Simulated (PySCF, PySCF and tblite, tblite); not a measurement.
**C₅H₇F₂O+: a path driven as rotation about a bond, and NMR exchange**

Aim: the barrier and rate of rotation about a bond in C₅H₇F₂O+ (`C=C[C+](C)OC(F)F`), and what it does to NMR lines.

Programs: PySCF 2.14.0 with density-fitted response routines of our own, and tblite 0.8.0. All values are computed, except where a source is named. Atoms count from 0 throughout.

## (1) The molecule as given

15 atoms, charge 1, multiplicity 1; geometry from: force field or distance geometry start.

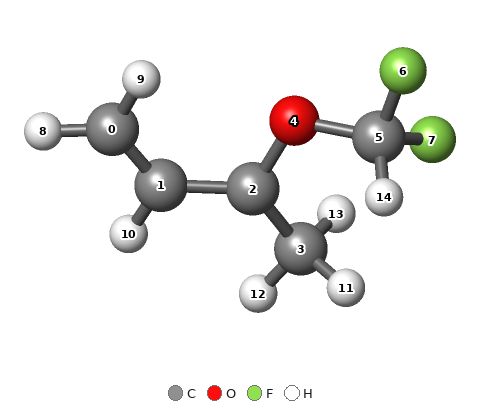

The starting geometry (carbon grey, oxygen red, fluorine green, hydrogen white), atoms numbered.

## (2) GFN2-xTB relaxation, start minimum

The job: settings as JSON, then the geometry in Å.

```
{"job": {"xc": "GFN2-xTB", "basis": "xTB", "kind": "relax"}, "charge": 1, "multiplicity": 1}
C      1.659600    -1.545700    -1.143700
C      1.502400    -0.348100    -0.556500
C      0.275200     0.160000    -0.018400
C      0.186300     1.567000     0.498200
O     -0.874900    -0.555600    -0.313900
C     -1.966500    -0.357900     0.567100
F     -2.893900    -1.298600     0.285900
F     -2.529200     0.849100     0.320000
H      2.624700    -1.866100    -1.511500
H      0.811800    -2.223300    -1.280300
H      2.383200     0.278100    -0.440300
H     -0.224800     1.565300     1.523600
H      1.166900     2.037300     0.559100
H     -0.445900     2.175600    -0.137400
H     -1.679200    -0.429100     1.626300
```

Started as:

```console
$ OMP_NUM_THREADS=1 python ens_run.py task.json out
```

The driver reads the study from task.json and runs its stages one after another.

Output:

```text
step      E/eV     max force
  0    -742.46523    3.138
  1    -742.69845    1.243
  2    -742.76454    0.834
  3    -742.80262    0.467
  4    -742.82469    0.391
  5    -742.83894    0.423
  6    -742.85917    0.331
  7    -742.86896    0.296
  8    -742.87626    0.235
  9    -742.88327    0.199
 10    -742.89209    0.279
 11    -742.90121    0.323
 12    -742.90876    0.253
 13    -742.91405    0.168
 14    -742.91843    0.208
 15    -742.92183    0.174
 16    -742.92410    0.116
 17    -742.92591    0.090
 18    -742.92770    0.114
 19    -742.92958    0.110
 20    -742.93164    0.127
 21    -742.93403    0.140
 22    -742.93669    0.147
 23    -742.93931    0.135
 24    -742.94162    0.106
 25    -742.94350    0.120
 26    -742.94476    0.087
 27    -742.94544    0.063
 28    -742.94582    0.056
 29    -742.94618    0.051
 30    -742.94662    0.055
 31    -742.94702    0.048
 32    -742.94723    0.028
 33    -742.94731    0.021
 34    -742.94737    0.024
 35    -742.94743    0.019
 36    -742.94748    0.016
 37    -742.94752    0.019
 38    -742.94756    0.020
 39    -742.94764    0.025
 40    -742.94776    0.033
 41    -742.94794    0.036
 42    -742.94814    0.032
 43    -742.94836    0.041
 44    -742.94862    0.054
 45    -742.94897    0.060
 46    -742.94943    0.056
 47    -742.94984    0.043
 48    -742.95008    0.032
 49    -742.95019    0.025
 50    -742.95028    0.023
 51    -742.95035    0.019
 52    -742.95042    0.018
 53    -742.95047    0.021
 54    -742.95052    0.019
 55    -742.95058    0.017
 56    -742.95063    0.015
 57    -742.95067    0.013
 58    -742.95071    0.014
 59    -742.95075    0.014
 60    -742.95078    0.013
 61    -742.95080    0.012
 62    -742.95083    0.012
 63    -742.95085    0.011
 64    -742.95087    0.011
 65    -742.95089    0.008
 66    -742.95089    0.009
 67    -742.95090    0.007
 68    -742.95091    0.007
 69    -742.95091    0.004
 70    -742.95091    0.004
 71    -742.95092    0.004
 72    -742.95092    0.004
 73    -742.95092    0.005
 74    -742.95093    0.006
 75    -742.95093    0.006
 76    -742.95094    0.005
 77    -742.95094    0.005
 78    -742.95094    0.005
 79    -742.95095    0.005
 80    -742.95095    0.004
 81    -742.95096    0.004
 82    -742.95096    0.005
 83    -742.95096    0.004
 84    -742.95097    0.005
 85    -742.95097    0.005
 86    -742.95097    0.005
 87    -742.95098    0.004
 88    -742.95098    0.004
 89    -742.95098    0.003
 90    -742.95098    0.002
```

Relaxing gained 0.486 eV and moved the atoms by 0.20 Å on average (rms).

## (3) Relaxed scan, rotation

The job: settings as JSON, then the geometry in Å.

```
{"job": {"xc": "GFN2-xTB", "basis": "xTB", "coordinate": [["t", [0, 1, 2, 3], 0.25], ["t", [0, 1, 2, 4], 0.25], ["t", [10, 1, 2, 3], 0.25], ["t", [10, 1, 2, 4], 0.25]], "kind": "drive"}, "charge": 1, "multiplicity": 1}
C      1.601679    -1.522666    -1.163495
C      1.483304    -0.293141    -0.627482
C      0.291482     0.175883     0.016115
C      0.233979     1.533580     0.549506
O     -0.698827    -0.658164     0.071365
C     -1.976842    -0.380557     0.599738
F     -2.762477    -1.331122     0.138401
F     -2.411802     0.796052     0.150443
H      2.514854    -1.829747    -1.649155
H      0.797921    -2.243334    -1.128672
H      2.304858     0.408182    -0.673780
H     -0.366491     1.611926     1.457406
H      1.228530     1.942441     0.714126
H     -0.263349     2.185586    -0.182742
H     -1.981232    -0.386929     1.706312
```

Output:

```text
point  coordinate     E/eV
  0     15.200     -742.93584
  1     29.900     -742.89066
  2     44.600     -742.80866
  3     59.600     -742.70538
  4     74.800     -742.60971
  5     90.400     -742.56511
  6    106.000     -742.59468
  7    121.500     -742.81613
  8    136.200     -742.97999
  9    150.900     -743.05248
 10    165.600     -743.08477
 11    180.500     -743.09231
```

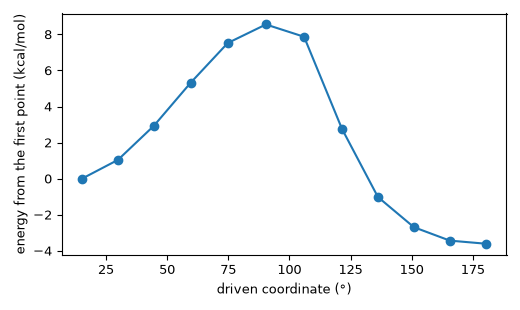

Energy along the scan.

## (4) Nudged elastic band, leg 1

Changed since step 3:

```diff
@@ -1,2 +1,2 @@
-{"job": {"xc": "GFN2-xTB", "basis": "xTB", "coordinate": [["t", [0, 1, 2, 3], 0.25], ["t", [0, 1, 2, 4], 0.25], ["t", [10, 1, 2, 3], 0.25], ["t", [10, 1, 2, 4], 0.25]], "kind": "drive"}, "charge": 1, "multiplicity": 1}
+{"job": {"xc": "GFN2-xTB", "basis": "xTB", "kind": "neb"}, "charge": 1, "multiplicity": 1}
 C      1.601679    -1.522666    -1.163495
```

Output:

```text
image   E - E0 / eV
  0       0.0000
  1       0.1146
  2       0.3774
  3       0.2207
  4       0.0155
  5      -0.1170
  6      -0.1441
```

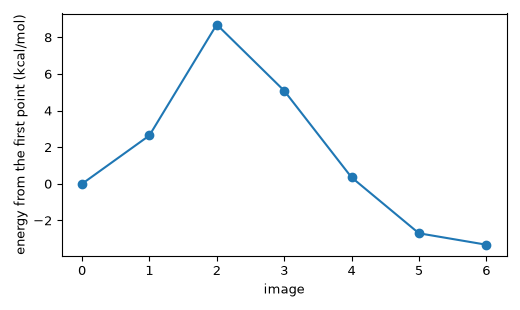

Energy along the band.

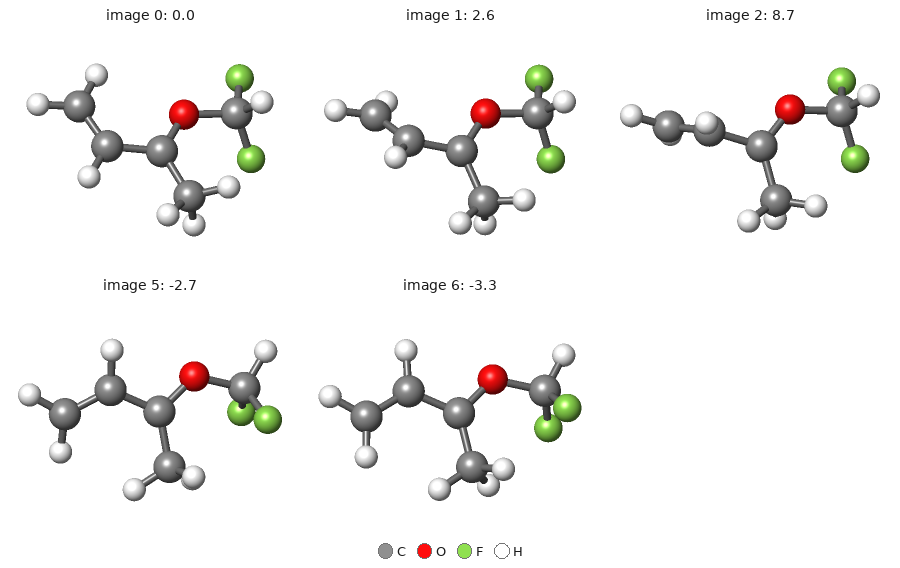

Images along the band, with energies in kcal/mol.

## (5) Saddle search, leg 1

The job: settings as JSON, then the geometry in Å.

```
{"job": {"xc": "GFN2-xTB", "basis": "xTB", "kind": "saddle"}, "charge": 1, "multiplicity": 1}
C      1.747304    -1.125512    -1.422474
C      1.462348    -0.638612    -0.227848
C      0.231466     0.045902     0.163719
C      0.198668     1.500000     0.122966
O     -0.718448    -0.728774     0.533344
C     -2.036320    -0.408345     0.948419
F     -2.818637    -1.283532     0.349187
F     -2.387435     0.812273     0.556451
H      2.699927    -1.586385    -1.620585
H      1.059811    -1.062335    -2.250025
H      2.180402    -0.697286     0.588077
H     -0.333702     1.958114     0.958839
H      1.201130     1.911860     0.024625
H     -0.364723     1.805850    -0.771421
H     -2.121792    -0.503219     2.046726
```

Output:

```text
step      E/eV     max force
  0    -742.57360   0.0639
  1    -742.56852   0.1031
  2    -742.56843   0.3216
  3    -742.56897   0.0433
  4    -742.57108   0.1038
  5    -742.56971   0.0128
  6    -742.57123   0.0215
  7    -742.57288   0.0428
  8    -742.57446   0.0524
  9    -742.57633   0.0449
 10    -742.57958   0.0587
 11    -742.58321   0.0441
 12    -742.58831   0.1227
 13    -742.58496   0.0328
 14    -742.58803   0.0479
 15    -742.59127   0.0551
 16    -742.59457   0.0430
 17    -742.59986   0.0765
 18    -742.60492   0.1088
 19    -742.61007   0.1177
 20    -742.61577   0.1103
 21    -742.62296   0.1158
 22    -742.63104   0.1795
 23    -742.63914   0.2076
 24    -742.65045   0.2458
 25    -742.66277   0.2045
 26    -742.68000   0.1863
 27    -742.69153   0.3786
 28    -742.68589   0.1066
 29    -742.69481   0.1230
 30    -742.70295   0.1377
 31    -742.70966   0.0839
 32    -742.71657   0.1802
 33    -742.71271   0.0651
 34    -742.71677   0.0744
 35    -742.72047   0.0821
 36    -742.72373   0.0595
 37    -742.72762   0.0954
 38    -742.73045   0.1100
 39    -742.73211   0.1594
 40    -742.73299   0.1105
 41    -742.73394   0.0091
 42    -742.73397   0.0065
 43    -742.73399   0.0149
 44    -742.73400   0.0014
lowest wavenumbers (cm-1): -206.2 48.8 81.2 146.3 189.0 226.4
```

Point group C1; 1 imaginary mode, 206i cm⁻¹, carried by H10, C0, H9, C1. It was not shown to link both ends.

The saddle lies 3.7 kcal/mol below the top of the band, so the search moved to another arrangement of the atoms than the band's.

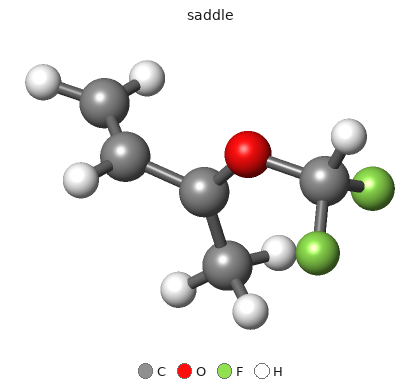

The saddle point.

## (6) Saddle search, leg 1

The job: settings as JSON, then the geometry in Å.

```
{"job": {"xc": "GFN2-xTB", "basis": "xTB", "kind": "saddle"}, "charge": 1, "multiplicity": 1}
C      1.771235    -1.071287    -1.443242
C      1.457292    -0.644012    -0.232690
C      0.225429     0.039638     0.160621
C      0.177749     1.491461     0.089463
O     -0.708598    -0.735915     0.566921
C     -2.024507    -0.421866     0.992318
F     -2.805815    -1.308036     0.408111
F     -2.390777     0.791102     0.591282
H      2.715643    -1.551250    -1.634280
H      1.106070    -0.963526    -2.284120
H      2.144925    -0.769534     0.601758
H     -0.357247     1.961940     0.916855
H      1.177861     1.906580    -0.017057
H     -0.388745     1.778085    -0.808245
H     -2.100515    -0.503379     2.092305
```

Output:

```text
step      E/eV     max force
  0    -742.56511   0.0337
  1    -742.56709   0.1546
  2    -742.56576   0.0493
  3    -742.56687   0.0326
  4    -742.56859   0.1050
  5    -742.56745   0.0185
  6    -742.56864   0.0192
  7    -742.56998   0.0390
  8    -742.57136   0.0487
  9    -742.57285   0.0492
 10    -742.57479   0.0304
 11    -742.57776   0.0411
 12    -742.58087   0.0781
 13    -742.57889   0.0244
 14    -742.58077   0.0293
 15    -742.58273   0.0340
 16    -742.58478   0.0287
 17    -742.58791   0.0457
 18    -742.59104   0.0586
 19    -742.59422   0.0626
 20    -742.59801   0.0510
 21    -742.60378   0.0546
 22    -742.60954   0.0917
 23    -742.61424   0.1320
 24    -742.61953   0.1296
 25    -742.62703   0.1786
 26    -742.63698   0.1456
 27    -742.64918   0.2830
 28    -742.64270   0.0942
 29    -742.64952   0.1170
 30    -742.65585   0.0987
 31    -742.66536   0.0798
 32    -742.67993   0.2135
 33    -742.67190   0.0660
 34    -742.67996   0.0802
 35    -742.68974   0.1103
 36    -742.69838   0.0838
 37    -742.70713   0.1841
 38    -742.70275   0.0632
 39    -742.70793   0.0789
 40    -742.71251   0.0830
 41    -742.71664   0.0646
 42    -742.72175   0.0995
 43    -742.72582   0.1141
 44    -742.72927   0.1496
 45    -742.73159   0.0650
 46    -742.73319   0.0782
 47    -742.73349   0.0681
 48    -742.73244   0.1775
 49    -742.73384   0.0385
 50    -742.73391   0.0390
 51    -742.73399   0.0036
lowest wavenumbers (cm-1): -206.5 49.9 82.5 148.5 189.3 226.3
```

Point group C1; 1 imaginary mode, 206i cm⁻¹, carried by H10, C0, H9, C1. It was not shown to link both ends.

The saddle lies 3.7 kcal/mol below the top of the band, so the search moved to another arrangement of the atoms than the band's.

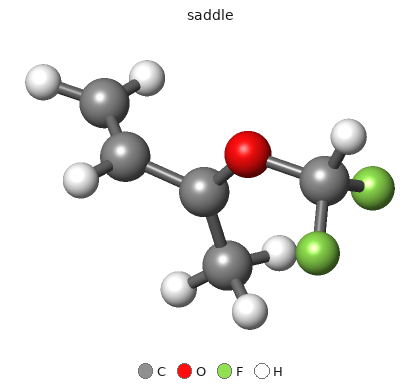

The saddle point.

## (7) Shieldings, start: CAM-B3LYP/pcSseg-1

The job: settings as JSON, then the geometry in Å.

```
{"job": {"kind": "nmr", "xc": "CAM-B3LYP", "basis": "pcSseg-1", "pop": false}, "charge": 1, "multiplicity": 1}
C      1.601679    -1.522666    -1.163495
C      1.483304    -0.293141    -0.627482
C      0.291482     0.175883     0.016115
C      0.233979     1.533580     0.549506
O     -0.698827    -0.658164     0.071365
C     -1.976842    -0.380557     0.599738
F     -2.762477    -1.331122     0.138401
F     -2.411802     0.796052     0.150443
H      2.514854    -1.829747    -1.649155
H      0.797921    -2.243334    -1.128672
H      2.304858     0.408182    -0.673780
H     -0.366491     1.611926     1.457406
H      1.228530     1.942441     0.714126
H     -0.263349     2.185586    -0.182742
H     -1.981232    -0.386929     1.706312
```

Output:

```text
coarse grid: 13032 points
cycle   1  E = -468.8612646857  dE =  1.780e+00  |g| = 9.727e-01  |ddm| = 3.326e+00
cycle   2  E = -468.8143148675  dE =  4.695e-02  |g| = 1.198e+00  |ddm| = 1.190e+00
cycle   3  E = -469.0419345825  dE = -2.276e-01  |g| = 8.089e-02  |ddm| = 6.101e-01
cycle   4  E = -469.0429327601  dE = -9.982e-04  |g| = 3.540e-02  |ddm| = 6.942e-02
cycle   5  E = -469.0431729484  dE = -2.402e-04  |g| = 1.126e-02  |ddm| = 3.419e-02
cycle   6  E = -469.0431997912  dE = -2.684e-05  |g| = 3.062e-03  |ddm| = 8.692e-03
cycle   7  E = -469.0432018398  dE = -2.049e-06  |g| = 6.895e-04  |ddm| = 2.996e-03
final grid: 128064 points
cycle   8  E = -469.1237005077  dE = -3.601e-05  |g| = 5.005e-03  |ddm| = 1.683e-02
cycle   9  E = -469.1237007331  dE = -2.254e-07  |g| = 5.273e-03  |ddm| = 5.706e-03
cycle  10  E = -469.1237053394  dE = -4.606e-06  |g| = 5.844e-04  |ddm| = 2.750e-03
cycle  11  E = -469.1237053936  dE = -5.421e-08  |g| = 1.681e-04  |ddm| = 4.142e-04
cycle  12  E = -469.1237053982  dE = -4.538e-09  |g| = 8.629e-05  |ddm| = 1.409e-04
cycle  13  E = -469.1237053993  dE = -1.177e-09  |g| = 1.066e-05  |ddm| = 5.019e-05
cycle  14  E = -469.1237053994  dE = -3.024e-11  |g| = 4.631e-06  |ddm| = 1.301e-05
converged SCF energy = -469.1237053994

GIAO shielding tensors (ppm)
atom      isotropic    diamagn.    paramagn.     s11        s22        s33       span
  0 C       -5.164     253.142    -258.306   -138.133    -54.079    176.720    314.853
  1 C       44.508     258.125    -213.618    -67.968     59.453    142.038    210.006
  2 C      -47.288     258.245    -305.533   -190.674    -57.444    106.253    296.927
  3 C      153.728     251.782     -98.055    132.980    151.860    176.342     43.361
  4 O        7.099     405.790    -398.691   -149.847    -37.904    209.047    358.894
  5 C       58.887     235.871    -176.983     42.028     61.996     72.639     30.611
  6 F      267.183     467.592    -200.409    179.093    298.909    323.548    144.455
  7 F      263.028     473.110    -210.082    184.193    281.156    323.734    139.542
  8 H       23.079      26.327      -3.248     19.356     23.398     26.484      7.129
  9 H       22.833      30.444      -7.611     17.805     22.514     28.180     10.375
 10 H       24.289      30.722      -6.433     22.076     22.493     28.297      6.222
 11 H       28.640      29.277      -0.637     24.031     28.764     33.124      9.093
 12 H       28.178      29.020      -0.842     24.001     26.988     33.546      9.545
 13 H       27.902      28.069      -0.167     23.467     27.172     33.067      9.600
 14 H       24.195      26.808      -2.613     21.167     23.454     27.965      6.797
```

It took 22 s on 1 thread of Arm Neoverse V2, shared host; peak memory 0.82 GiB.

In short: HOMO -15.35 eV, LUMO -7.42 eV.

## (8) Shieldings, saddle of leg 1: CAM-B3LYP/pcSseg-1

The job: settings as JSON, then the geometry in Å.

```
{"job": {"kind": "nmr", "xc": "CAM-B3LYP", "basis": "pcSseg-1", "pop": false}, "charge": 1, "multiplicity": 1}
C      1.886328    -1.193699    -1.291348
C      1.489378    -0.605956    -0.176811
C      0.202574     0.012399     0.107491
C     -0.010119     1.418603    -0.177425
O     -0.670302    -0.773014     0.648285
C     -1.952667    -0.353154     1.062202
F     -2.597197     0.181826     0.028729
F     -1.828108     0.585781     1.995921
H      2.877435    -1.604374    -1.376570
H      1.247035    -1.288436    -2.153409
H      2.156773    -0.534281     0.682543
H     -0.423394     1.964841     0.678635
H      0.898738     1.899876    -0.530659
H     -0.785880     1.519455    -0.950733
H     -2.490594    -1.229867     1.453149
```

Output:

```text
coarse grid: 13032 points
cycle   1  E = -468.8259382786  dE =  1.816e+00  |g| = 1.001e+00  |ddm| = 3.322e+00
cycle   2  E = -468.7789179064  dE =  4.702e-02  |g| = 1.224e+00  |ddm| = 1.275e+00
cycle   3  E = -469.0215441582  dE = -2.426e-01  |g| = 9.126e-02  |ddm| = 6.278e-01
cycle   4  E = -469.0228090175  dE = -1.265e-03  |g| = 4.068e-02  |ddm| = 7.807e-02
cycle   5  E = -469.0231008668  dE = -2.918e-04  |g| = 1.627e-02  |ddm| = 3.654e-02
cycle   6  E = -469.0231456181  dE = -4.475e-05  |g| = 3.728e-03  |ddm| = 9.845e-03
cycle   7  E = -469.0231481313  dE = -2.513e-06  |g| = 1.068e-03  |ddm| = 3.079e-03
final grid: 128064 points
cycle   8  E = -469.1043289645  dE = -3.520e-05  |g| = 4.910e-03  |ddm| = 1.462e-02
cycle   9  E = -469.1043291078  dE = -1.433e-07  |g| = 5.205e-03  |ddm| = 5.476e-03
cycle  10  E = -469.1043336859  dE = -4.578e-06  |g| = 6.075e-04  |ddm| = 2.674e-03
cycle  11  E = -469.1043337456  dE = -5.976e-08  |g| = 1.853e-04  |ddm| = 4.126e-04
cycle  12  E = -469.1043337516  dE = -6.002e-09  |g| = 9.573e-05  |ddm| = 1.512e-04
cycle  13  E = -469.1043337532  dE = -1.552e-09  |g| = 1.318e-05  |ddm| = 5.617e-05
cycle  14  E = -469.1043337533  dE = -6.480e-11  |g| = 6.204e-06  |ddm| = 1.831e-05
converged SCF energy = -469.1043337533

GIAO shielding tensors (ppm)
atom      isotropic    diamagn.    paramagn.     s11        s22        s33       span
  0 C       44.333     252.305    -207.972    -69.662     22.021    180.640    250.302
  1 C       44.522     260.876    -216.354    -57.220     72.916    117.870    175.090
  2 C      -90.826     259.574    -350.400   -287.312    -91.042    105.877    393.189
  3 C      147.947     254.387    -106.440    118.067    153.042    172.731     54.664
  4 O      -61.722     403.036    -464.759   -263.920   -155.973    234.726    498.646
  5 C       59.518     234.430    -174.912     46.810     64.893     66.850     20.040
  6 F      269.062     473.419    -204.357    179.364    296.896    330.926    151.561
  7 F      271.418     472.076    -200.658    173.931    297.695    342.627    168.696
  8 H       24.877      26.618      -1.741     22.420     24.591     27.620      5.200
  9 H       25.355      30.442      -5.087     21.459     25.148     29.457      7.998
 10 H       24.731      28.836      -4.104     23.988     24.386     25.819      1.831
 11 H       27.406      28.856      -1.450     22.271     28.088     31.859      9.588
 12 H       27.587      29.768      -2.182     23.933     27.351     31.477      7.544
 13 H       27.580      29.234      -1.654     23.068     27.615     32.057      8.990
 14 H       23.941      24.786      -0.845     21.313     21.454     29.055      7.743
```

Run time: 22 s. Hardware: 1 thread of Arm Neoverse V2, shared host; peak memory 0.88 GiB.

This run: HOMO -14.68 eV, LUMO -7.22 eV.

## (9) Shieldings, end: CAM-B3LYP/pcSseg-1

The job: settings as JSON, then the geometry in Å.

```
{"job": {"kind": "nmr", "xc": "CAM-B3LYP", "basis": "pcSseg-1", "pop": false}, "charge": 1, "multiplicity": 1}
C      2.257006    -0.604111    -1.108296
C      1.274374    -0.952910    -0.259843
C      0.107874    -0.174484     0.030739
C     -0.193179     1.119139    -0.560906
O     -0.675919    -0.759137     0.900888
C     -1.881445    -0.213771     1.359468
F     -2.706748    -0.010967     0.332866
F     -1.655043     0.967296     1.933933
H      3.099155    -1.262165    -1.259373
H      2.271745     0.316648    -1.670459
H      1.328742    -1.895003     0.272193
H     -0.317357     1.881963     0.218285
H      0.565915     1.447344    -1.262520
H     -1.166340     1.096301    -1.067694
H     -2.322964    -0.918586     2.080138
```

Output:

```text
coarse grid: 13032 points
cycle   1  E = -468.8653064445  dE =  1.769e+00  |g| = 9.707e-01  |ddm| = 3.359e+00
cycle   2  E = -468.8266456481  dE =  3.866e-02  |g| = 1.173e+00  |ddm| = 1.140e+00
cycle   3  E = -469.0438775932  dE = -2.172e-01  |g| = 7.701e-02  |ddm| = 5.634e-01
cycle   4  E = -469.0448013553  dE = -9.238e-04  |g| = 3.102e-02  |ddm| = 6.712e-02
cycle   5  E = -469.0449846556  dE = -1.833e-04  |g| = 9.206e-03  |ddm| = 2.883e-02
cycle   6  E = -469.0450034969  dE = -1.884e-05  |g| = 3.223e-03  |ddm| = 8.414e-03
cycle   7  E = -469.0450059888  dE = -2.492e-06  |g| = 8.321e-04  |ddm| = 3.167e-03
final grid: 128064 points
cycle   8  E = -469.1260105871  dE = -3.711e-05  |g| = 5.100e-03  |ddm| = 1.694e-02
cycle   9  E = -469.1260098439  dE =  7.432e-07  |g| = 5.776e-03  |ddm| = 6.091e-03
cycle  10  E = -469.1260156874  dE = -5.844e-06  |g| = 7.511e-04  |ddm| = 3.251e-03
cycle  11  E = -469.1260157811  dE = -9.371e-08  |g| = 2.272e-04  |ddm| = 5.128e-04
cycle  12  E = -469.1260157889  dE = -7.828e-09  |g| = 1.005e-04  |ddm| = 1.745e-04
cycle  13  E = -469.1260157905  dE = -1.625e-09  |g| = 1.202e-05  |ddm| = 5.862e-05
cycle  14  E = -469.1260157906  dE = -4.775e-11  |g| = 4.342e-06  |ddm| = 1.668e-05
converged SCF energy = -469.1260157906

GIAO shielding tensors (ppm)
atom      isotropic    diamagn.    paramagn.     s11        s22        s33       span
  0 C       -6.682     255.148    -261.830   -145.239    -48.286    173.479    318.717
  1 C       42.035     254.685    -212.650    -53.347     33.075    146.377    199.724
  2 C      -54.514     260.443    -314.957   -207.846    -56.715    101.020    308.866
  3 C      161.410     253.191     -91.781    132.786    173.066    178.378     45.591
  4 O       -3.088     402.336    -405.424   -171.900    -63.996    226.631    398.531
  5 C       59.745     233.496    -173.751     48.041     65.135     66.059     18.018
  6 F      269.717     473.101    -203.384    178.169    296.289    334.693    156.524
  7 F      269.593     473.135    -203.542    178.228    296.198    334.352    156.125
  8 H       22.856      26.181      -3.324     19.167     23.069     26.333      7.166
  9 H       22.901      30.734      -7.834     17.141     23.521     28.040     10.899
 10 H       24.223      30.441      -6.218     21.598     22.843     28.229      6.631
 11 H       27.850      29.048      -1.198     22.283     28.320     32.946     10.662
 12 H       27.961      31.420      -3.459     23.202     27.314     33.369     10.166
 13 H       27.841      29.035      -1.194     22.268     28.331     32.925     10.656
 14 H       24.091      24.576      -0.485     21.297     21.587     29.389      8.092
```

Run time: 21 s. Hardware: 1 thread of Arm Neoverse V2, shared host; peak memory 0.99 GiB.

Key values: HOMO -15.46 eV, LUMO -7.49 eV.

[end of part 1 of 2]
